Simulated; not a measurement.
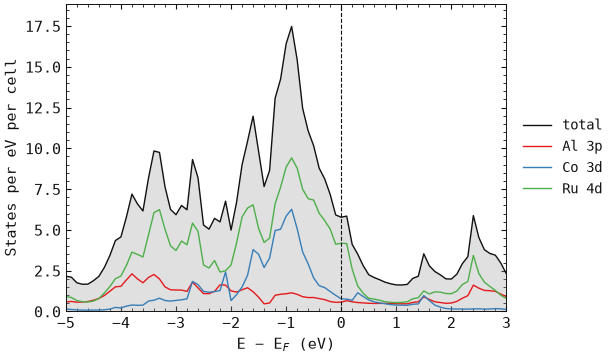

Density of states. Energies are counted from the Fermi level. The partial curves are projected on Löwdin-orthogonalised atomic shells.

System: Al4CoRu3, space group P4/mmm (No. 123), 8 atoms in the cell.

Computed with an electronic-structure code: DFT PBE, scalar-relativistic, plane waves, PAW, no spin polarisation, 12×12×4 k mesh.

> What is the density of states at the Fermi level?

It is a metal. The density of states at the Fermi level isn't well fixed here: it changes fast, and within 0.3 eV it runs from 3.5 to 8.1 per eV and cell.

> What carries the states at the Fermi level?

By projected weight, the states within 0.3 eV of the Fermi level are Ru 4d (70 %) and Co 3d (15 %).

> Where is the tallest peak in the window, and which states make it?

The tallest peak in the window is at −0.9 eV; by projected weight it is Ru 4d (55 %) and Co 3d (35 %).

> Where is the centre of the Co 3d band?

Over the range shown, the centre of the Co 3d weight lies 1.1 eV below the Fermi level, and about 80 % of the shell is filled.

The run has no spin polarisation, so a magnetic state may lie lower. The structure is an invented one, so it need not be a known or stable phase.

Timing: the PBE single point behind this (8 atoms in its input) took 4.4 min of wall time on one thread of Intel Xeon at 2.5 GHz (Skylake/Cascade Lake), with a peak memory of 0.78 GiB. Launch command: `dft run input.yaml --threads 1 --pin off --max-ram 2560MiB --backend cpu --events-out ev --progress --plain --runs-dir out`. The host was shared, so the time is rough. The program was a development build.
